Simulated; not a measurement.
# TiC/WS₂/TiC, plane by plane

A film of WS₂ between TiC on both sides, with empty space beyond the electrodes. The picture shows the structure after relaxing the atoms with PBE with D3(BJ) dispersion.

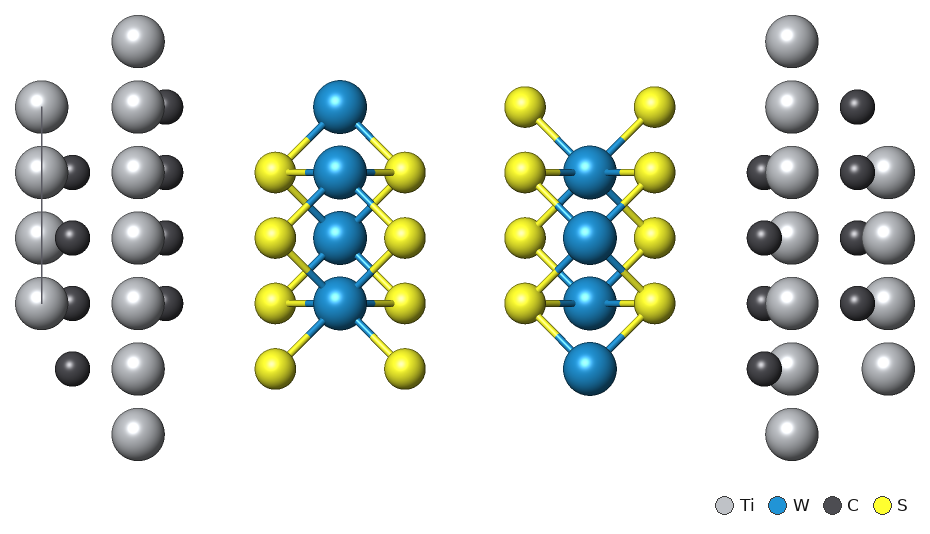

Left to right the picture shows four planes of TiC, six planes that each hold W or S, and four planes of TiC. From its first to its last plane the WS₂ film measures 9.18 Å. On both sides the electrode's nearest plane stands 2.66 Å away. To share one net in the plane, the materials are stretched (+) or compressed (−) along the interface: TiC by +3.5 %.

```
plane  atoms  distance to the next (Å)
    1   1 Ti                      0.75
    2    1 C                      1.59
    3   1 Ti                      0.67
    4    1 C                      2.66
    5    1 S                      1.57
    6    1 W                      1.57
    7    1 S                      2.91
    8    1 S                      1.57
    9    1 W                      1.57
   10    1 S                      2.66
   11    1 C                      0.67
   12   1 Ti                      1.59
   13    1 C                      0.75
   14   1 Ti
```

The run (relaxation of atoms, PBE+D3(BJ), Ti2WC2S2, 14 atoms, k-mesh 8×8×1, cutoff 420 eV) took 60 s on 4 threads of Arm Neoverse V1, shared host.
